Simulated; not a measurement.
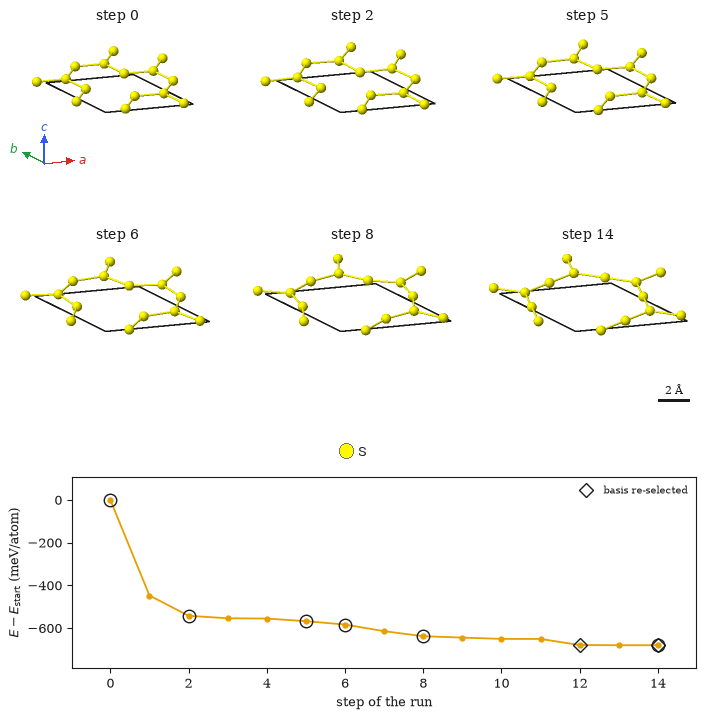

Frames of a relaxation of a free-standing layer of S (a generated structure, set up in P-62m) (coarse preliminary run), marked on the history of the run. The picture is a ball-and-stick view of the cell of the calculation, outlined in the plane, without the vacuum, seen from a free direction.

Level of theory: DFT PBE, scalar-relativistic, plane waves, PAW.

Input file:
```yaml
crystal:
  lattice:
    - [5.08977414, -2.9385825, 0.0]
    - [0.0, 5.877165, 0.0]
    - [0.0, 0.0, 14.0]
  atoms:
    - { symbol: S, position: [0.0, 0.66666667, 0.5] }
    - { symbol: S, position: [0.66666667, 0.0, 0.5] }
    - { symbol: S, position: [0.0, 0.33333333, 0.5] }
    - { symbol: S, position: [0.66666667, 0.66666667, 0.5] }
    - { symbol: S, position: [0.33333333, 0.0, 0.5] }
  periodic: [true, true, false]
basis:
  ecutwfc: 420
kpoints:
  mp_grid: { grid: [3, 3, 1] }
hamiltonian:
  xc: pbe
scf:
  occupations: { method: gaussian, width: 0.1 }
  lower_state_search: "off"
output:
  forces: true
  stress: true
  eigenvalues: true
relax:
  adjacent_minimum: "off"
  f_tol: 0.04
  max_steps: 70
  cell: { stress_2d_tol: 0.16 }
```

Command:
```bash
dft run input.yaml --threads 1 --pin off --max-ram 2048MiB --backend cpu --events-out ev --progress --plain --runs-dir out
```

Q: What happens along the run?

A: The largest moves, 1.25 Å, are those of S3, S4 and S5. S5 goes within the plane. In the plane the drawn cell goes a 5.877 → 7.493 Å (+27.5 %), b 5.877 → 7.493 Å (+27.5 %). Among the contacts that change: S1–S3 1.959 → 2.163 Å. Among the angles between lasting bonds that change: S1–S3–S2 120.0° → 180.0°. Over 12 accepted moves (14 points after the start) the energy falls by 680 meV per atom. The largest force component goes from 3.6 to 0.00011 eV/Å. At 2 points the geometry stayed and the basis and grid were re-selected for the new cell (energy shift of 28.6 meV per atom at most each time). The program noted that it reset the height of the cell. Energy changes below include the shifts from bases selected anew. From step 0 to 2: S atoms move most (0.13 Å), energy −542 meV per atom. From step 2 to 5: S atoms move most (0.24 Å), energy −25.3 meV per atom. From step 5 to 6: S atoms move most (0.23 Å), energy −15.8 meV per atom. From step 6 to 8: S atoms move most (0.50 Å), energy −54.5 meV per atom. From step 8 to 14: S atoms move most (0.38 Å), energy −42.2 meV per atom.

Timing: the PBE cell relaxation behind this (5 atoms in its input) needed 44 s of wall time on one thread of Intel Xeon 6975P-C (Granite Rapids), with a peak memory of 0.83 GiB. The host was shared, and the program was a development build.
